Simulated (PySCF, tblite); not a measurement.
# C₃H₆Ge₂NO radical: geometry, infrared bands and EPR parameters

Wanted: the infrared bands and EPR parameters of C₃H₆Ge₂NO radical (`N#[C][Ge@@H]1[CH][CH2][GeH2][O]1`), by calculation.

The runs use tblite 0.8.0 and PySCF 2.14.0, with density-fitted response routines of our own; the level of theory stands in each step. All values are computed, except where a source is named. Atoms count from 0, in the outputs and in this text.

## 1. Starting geometry

13 atoms, charge 0, multiplicity 2; geometry from: force field or distance geometry start.

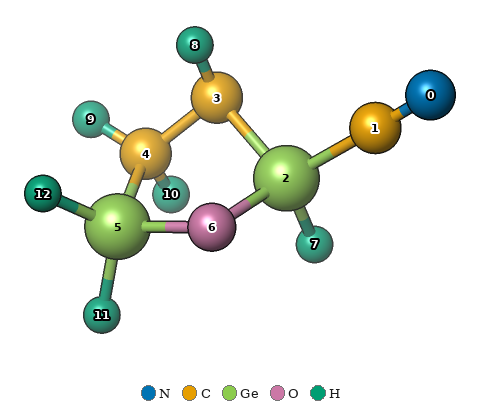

As it starts; nitrogen blue, carbon amber, germanium green, oxygen pink, hydrogen teal, atoms numbered.

## 2. Geometry optimisation with GFN2-xTB

The job: settings as JSON, then the geometry in Å.

```
{"job": {"kind": "relax", "xc": "GFN2-xTB", "basis": "xTB"}, "charge": 0, "multiplicity": 2}
N      4.004100    -0.409900     0.867900
C      2.922400    -0.069000     0.624200
Ge     1.176700     0.447800     0.263900
C     -0.122100    -0.667800     1.151200
C     -1.400200    -0.145900     0.536100
Ge    -1.062700     0.075000    -1.366500
O      0.721100     0.235900    -1.460800
H      0.865400     1.913800     0.668800
H      0.022100    -1.753500     0.974300
H     -2.295600    -0.758200     0.761000
H     -1.569800     0.864000     0.953600
H     -1.721600     1.393400    -1.796500
H     -1.544200    -1.125100    -2.194900
```

Command:

```console
$ OMP_NUM_THREADS=1 python probes_run.py task.json out
```

One launch serves the whole session: the jobs run in the order shown.

Output:

```text
step      E/eV     max force
  0    -549.41847    3.201
  1    -549.37239    8.586
  2    -549.64013    0.573
  3    -549.67276    0.591
  4    -549.75130    0.662
  5    -549.78312    0.497
  6    -549.81780    0.491
  7    -549.84052    0.396
  8    -549.86052    0.404
  9    -549.87565    0.352
 10    -549.89183    0.315
 11    -549.91004    0.411
 12    -549.92818    0.457
 13    -549.94214    0.317
 14    -549.95305    0.248
 15    -549.96312    0.323
 16    -549.97316    0.313
 17    -549.98137    0.207
 18    -549.98706    0.166
 19    -549.99254    0.208
 20    -549.99944    0.266
 21    -550.00845    0.330
 22    -550.01970    0.366
 23    -550.03084    0.250
 24    -550.03994    0.239
 25    -550.04906    0.309
 26    -550.06054    0.308
 27    -550.07127    0.226
 28    -550.07773    0.172
 29    -550.08117    0.266
 30    -550.08397    0.219
 31    -550.08709    0.171
 32    -550.09365    0.223
 33    -550.09718    0.250
 34    -550.10276    0.236
 35    -550.10775    0.186
 36    -550.11135    0.308
 37    -550.11544    0.168
 38    -550.11836    0.229
 39    -550.12275    0.161
 40    -550.12512    0.173
 41    -550.12780    0.233
 42    -550.12990    0.117
 43    -550.13174    0.247
 44    -550.13330    0.128
 45    -550.13471    0.127
 46    -550.13606    0.082
 47    -550.13702    0.081
 48    -550.13762    0.085
 49    -550.13808    0.061
 50    -550.13867    0.157
 51    -550.13942    0.093
 52    -550.14054    0.109
 53    -550.14170    0.090
 54    -550.14267    0.093
 55    -550.14337    0.068
 56    -550.14382    0.065
 57    -550.14426    0.061
 58    -550.14487    0.060
 59    -550.14561    0.075
 60    -550.14614    0.055
 61    -550.14637    0.032
 62    -550.14648    0.058
 63    -550.14663    0.039
 64    -550.14687    0.073
 65    -550.14720    0.062
 66    -550.14739    0.030
 67    -550.14744    0.016
 68    -550.14747    0.014
 69    -550.14751    0.024
 70    -550.14757    0.030
 71    -550.14762    0.023
 72    -550.14766    0.013
 73    -550.14768    0.013
 74    -550.14769    0.012
 75    -550.14772    0.015
 76    -550.14775    0.015
 77    -550.14779    0.016
 78    -550.14782    0.013
 79    -550.14784    0.011
 80    -550.14784    0.007
```

Relaxation path: (not every step is listed) (the energy doesn't fall at every step)

| step | energy from step 0 (eV) | largest force (eV/Å) |
| --- | --- | --- |
| 0 | 0.0000 | 3.2011 |
| 1 | 0.0461 | 8.5856 |
| 2 | -0.2217 | 0.5732 |
| 3 | -0.2543 | 0.5909 |
| 4 | -0.3328 | 0.6615 |
| 5 | -0.3647 | 0.4967 |
| 6 | -0.3993 | 0.4907 |
| 7 | -0.4221 | 0.3965 |
| 8 | -0.4420 | 0.4041 |
| 14 | -0.5346 | 0.2478 |
| 20 | -0.5810 | 0.2663 |
| 26 | -0.6421 | 0.3083 |
| 32 | -0.6752 | 0.2225 |
| 38 | -0.6999 | 0.2293 |
| 44 | -0.7148 | 0.1276 |
| 50 | -0.7202 | 0.1568 |
| 56 | -0.7254 | 0.0645 |
| 62 | -0.7280 | 0.0583 |
| 68 | -0.7290 | 0.0143 |
| 74 | -0.7292 | 0.0117 |
| 75 | -0.7293 | 0.0154 |
| 76 | -0.7293 | 0.0151 |
| 77 | -0.7293 | 0.0158 |
| 78 | -0.7294 | 0.0133 |
| 79 | -0.7294 | 0.0112 |
| 80 | -0.7294 | 0.0070 |

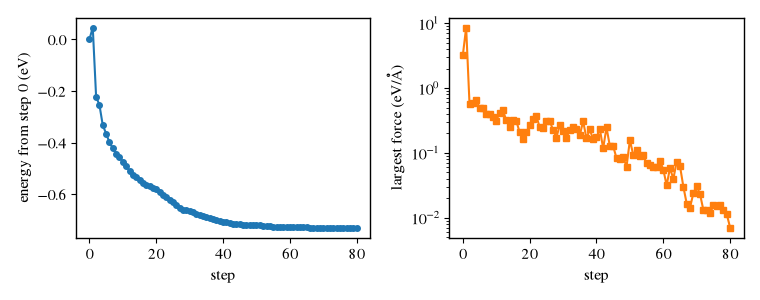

Energy and force, step by step.

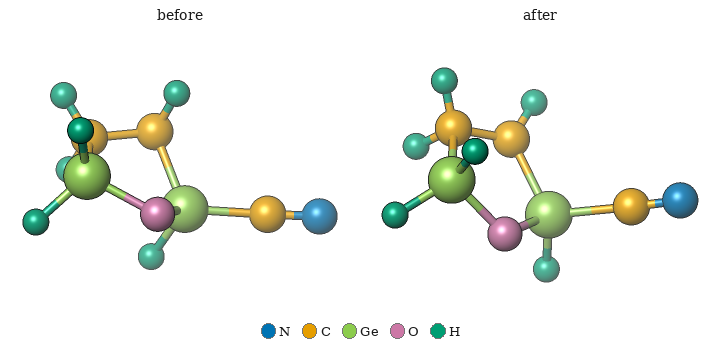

The geometry before (left) and after (right).

Close pairs (by a distance rule), those that changed most:

| bond | before (Å) | after (Å) | change (Å) |
| --- | --- | --- | --- |
| C4–Ge5 | 1.945 | 2.027 | +0.082 |
| C1–Ge2 | 1.856 | 1.935 | +0.079 |
| C3–C4 | 1.511 | 1.469 | -0.043 |
| Ge2–H7 | 1.552 | 1.514 | -0.039 |
| C3–H8 | 1.109 | 1.078 | -0.031 |
| Ge5–O6 | 1.794 | 1.764 | -0.030 |
| Ge5–H11 | 1.535 | 1.508 | -0.027 |
| Ge5–H12 | 1.536 | 1.512 | -0.024 |

The end geometry stands in the next job.

## 3. Infrared spectrum with GFN2-xTB

The job: settings as JSON, then the geometry in Å.

```
{"job": {"kind": "ir", "xc": "GFN2-xTB", "basis": "xTB"}, "charge": 0, "multiplicity": 2}
N      3.790764    -0.941824     0.176545
C      2.829490    -0.330007     0.279955
Ge     1.179591     0.658594     0.490961
C     -0.254523    -0.399587     1.226974
C     -1.512092    -0.360488     0.469251
Ge    -1.050949     0.142023    -1.439171
O      0.488822     0.941170    -1.121466
H      1.564358     2.028998     1.005678
H     -0.114324    -1.144167     1.993917
H     -2.100982    -1.272631     0.574878
H     -2.147549     0.474687     0.797404
H     -1.906052     1.203950    -2.083324
H     -0.770943    -1.000232    -2.389328
```

Output:

```text
mode    cm-1     km/mol
  1      47.8      2.23
  2      71.5      0.59
  3     108.7     10.80
  4     151.4     14.24
  5     221.5      0.65
  6     294.2      0.22
  7     306.0      2.97
  8     333.1     12.63
  9     351.8     69.40
 10     404.6     16.26
 11     446.9     39.58
 12     460.6     38.66
 13     489.4    143.91
 14     536.0     16.19
 15     580.3     42.86
 16     620.6    202.16
 17     631.2     89.19
 18     675.8    186.37
 19     681.8     65.72
 20     731.0     88.23
 21     794.1    208.11
 22    1005.5     41.50
 23    1080.5     12.61
 24    1132.1     10.03
 25    1194.6      8.04
 26    1404.5      5.65
 27    1871.1     92.76
 28    1877.1    550.80
 29    1952.6    538.15
 30    2333.0     60.02
 31    2827.3     13.30
 32    2961.3     23.11
 33    3069.7     22.46
```

The strongest bands and the atoms that carry them (share of the mass-weighted mode):

| cm⁻¹ | km/mol | atoms |
| --- | --- | --- |
| 489 | 143.9 | O6 38 %, H7 31 % |
| 621 | 202.2 | H7 54 %, O6 23 % |
| 631 | 89.2 | C3 48 %, H7 14 % |
| 676 | 186.4 | H7 33 %, H11 26 %, H12 20 % |
| 794 | 208.1 | H11 51 %, H12 45 % |
| 1871 | 92.8 | H12 51 %, H7 29 %, H11 20 % |
| 1877 | 550.8 | H7 70 %, H12 20 % |
| 1953 | 538.1 | H11 70 %, H12 28 % |

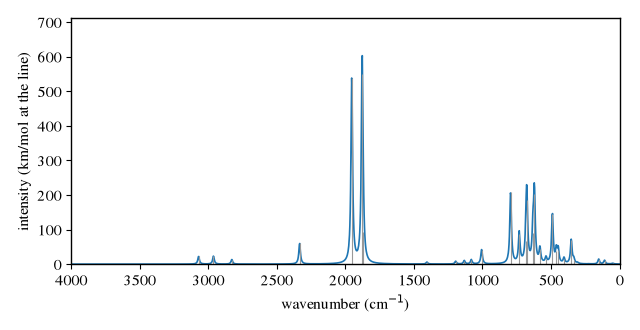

The infrared spectrum from these modes, unscaled. Lines are broadened to a width of 14 cm⁻¹ (Lorentzian).

## 4. g tensor and hyperfine couplings: B3LYP/def2-TZVP-core+pcH-1

The job, as its differences from that of step 3:

```diff
@@ -1,2 +1,2 @@
-{"job": {"kind": "ir", "xc": "GFN2-xTB", "basis": "xTB"}, "charge": 0, "multiplicity": 2}
+{"job": {"kind": "epr", "basis": "pcH-1"}, "charge": 0, "multiplicity": 2}
 N      3.790764    -0.941824     0.176545
```

Method: UKS B3LYP, def2-TZVP-core on Ge, pcH-1 on C H N O, non-relativistic, mean-field spin-orbit, GIAO.

Output:

```text
UKS, coarse grid
  cycle   1  E = -4401.70064048  |g| = 2.00e+00
  cycle   2  E = -4400.61365600  |g| = 2.12e+00
  cycle   3  E = -4401.60455646  |g| = 1.08e+00
  cycle   4  E = -4401.99199672  |g| = 3.18e-01
  cycle   5  E = -4402.00254908  |g| = 2.06e-01
  cycle   6  E = -4402.01789077  |g| = 7.84e-02
  cycle   7  E = -4402.02005688  |g| = 9.76e-03
  cycle   8  E = -4402.02009623  |g| = 4.47e-03
  cycle   9  E = -4402.02010434  |g| = 7.87e-04
UKS, final grid
  cycle   1  E = -4402.02009401  |g| = 6.78e-04
  cycle   2  E = -4402.02009366  |g| = 1.21e-03
  cycle   3  E = -4402.02009420  |g| = 1.93e-04
  cycle   4  E = -4402.02009421  |g| = 1.06e-04
  cycle   5  E = -4402.02009422  |g| = 6.41e-05
  cycle   6  E = -4402.02009422  |g| = 2.03e-05
E = -4402.02009422 Eh   <S^2> = 0.7543 (exact 0.7500)
g shifts (ppm)      1          2          3
  rmc          -145       -145       -145
  gc             33         11         21
  oz_so       -2674        450       2133
  total       -2786        315       2009
hyperfine (MHz)  atom isotope    a_iso     a_fc   dipolar eigenvalues
    0   14N       0.21       0.21     -0.49     -0.12      0.61
    1   13C      22.63      22.63     -1.29     -1.02      2.31
    2  73Ge      16.08      16.33     -2.00     -0.26      2.27
    3   13C      94.39      94.77    -75.13    -72.79    147.93
    4   13C     -32.50     -32.50     -3.77      0.96      2.81
    5  73Ge     -24.39     -24.67     -4.99      2.45      2.55
    6   17O      -3.20      -3.20     -3.59      1.65      1.94
    7    1H      26.51      26.51     -2.31     -2.09      4.40
    8    1H     -57.27     -57.23    -35.52     -0.98     36.50
    9    1H      21.14      21.13     -4.37     -2.90      7.27
   10    1H     174.30     174.31     -6.17     -3.19      9.36
   11    1H       4.91       4.91     -1.42     -0.88      2.30
   12    1H       9.16       9.15     -1.49     -1.28      2.77
```

Run time: 6.9 min. Hardware: 1 thread of Arm Neoverse V1, shared host; peak memory 1.5 GiB.

Principal g values 1.99953, 2.00263, 2.00433; g(iso) = 2.00217, against 2.00232 for a free electron.

Hyperfine couplings, nucleus by nucleus at this fixed geometry (no averaging over rotations):

| nuclei | isotope | a(iso) (MHz) | a(iso) (G, at g = 2.0023) | largest dipolar term (MHz) |
| --- | --- | --- | --- | --- |
| H10 | 1H | 174.3 | 62.2 | 9.4 |
| C3 | 13C | 94.4 | 33.7 | 147.9 |
| H8 | 1H | -57.3 | -20.4 | 36.5 |
| C4 | 13C | -32.5 | -11.6 | -3.8 |
| H7 | 1H | 26.5 | 9.5 | 4.4 |
| Ge5 | 73Ge | -24.4 | -8.7 | -5.0 |
| C1 | 13C | 22.6 | 8.1 | 2.3 |
| H9 | 1H | 21.1 | 7.5 | 7.3 |
| Ge2 | 73Ge | 16.1 | 5.7 | 2.3 |
| H12 | 1H | 9.2 | 3.3 | 2.8 |
| H11 | 1H | 4.9 | 1.8 | 2.3 |
| O6 | 17O | -3.2 | -1.1 | -3.6 |
| N0 | 14N | 0.2 | 0.1 | 0.6 |

Mulliken spin populations:

N0 0.00; C1 0.01; Ge2 -0.01; C3 0.97; C4 -0.09; Ge5 0.04; O6 0.01; H7 0.01; H8 -0.04; H9 0.01; H10 0.07; H11 0.00; H12 0.01

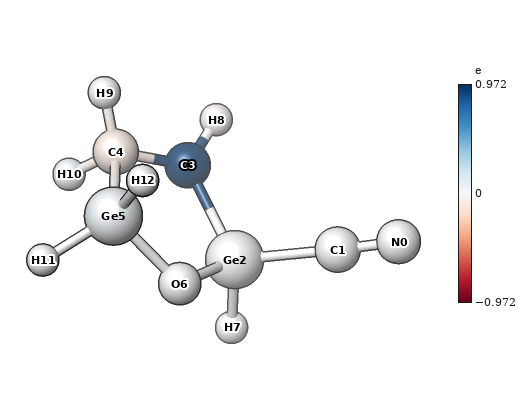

Mulliken spin populations, as colours on the atoms.

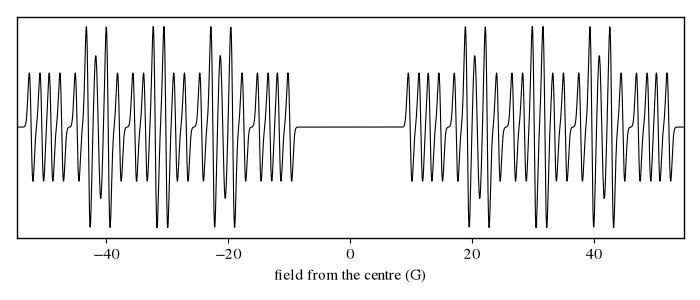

First-order isotropic spectrum (first derivative, main isotopes with spin only, couplings over 0.8 MHz, Gaussian width 0.3 G; couplings of the frozen geometry, rotation of groups not averaged beyond the rows shown).

The fields below are evaluated on a grid from the run's orbitals.

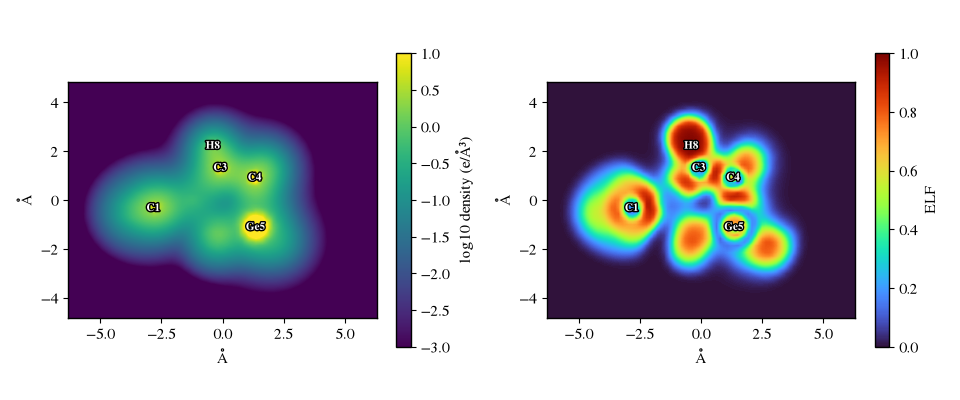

Density (left) and ELF (right) in a plane through or near 5 of the atoms.

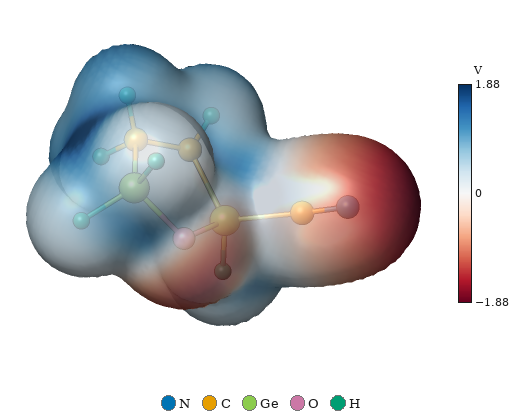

The potential that a unit positive charge feels on the 0.002 e/bohr³ surface, from -1.77 V near N0 to 1.88 V near Ge2.

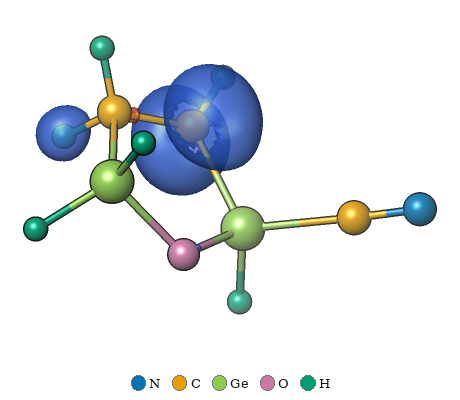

Spin density at ±0.04 e/Å³ (alpha excess blue, beta excess red).

## 5. Results

| quantity | value |
| --- | --- |
| strongest single infrared mode (GFN2-xTB) | 1877 cm⁻¹, 551 km/mol |
| zero-point energy (GFN2-xTB) | 45.2 kcal/mol |
| g(iso) (B3LYP) | 2.00217 |
| ⟨S²⟩ | 0.754 (exact 0.75) |
| largest a(iso) | 1H on H10, 174.3 MHz |
| potential on the surface of density 0.002 e/bohr³, 1st and 99th percentile | -1.77 V and 1.88 V |

**Reading.** Over 80 steps the energy fell by 0.729 eV; of the close pairs, C4–Ge5 changed most, 1.945 to 2.027 Å. No mode is imaginary among the 33: a minimum at this level. The strongest single mode, at 1877 cm⁻¹, moves mainly H7. GFN2-xTB is a fitted tight-binding method: band positions and strengths are rough. Its intensities can rank the bands wrongly. Most of the unpaired spin sits on C3 (0.97 e). The isotropic g lies 0.2 ppt below the free-electron value. The hyperfine terms hold no scalar relativity, which the heavier nuclei need. These values are for one conformer; the search (at its own cheap level) found 2 more, at 0.12, 0.16 kcal/mol, and measured spectra average over such forms.
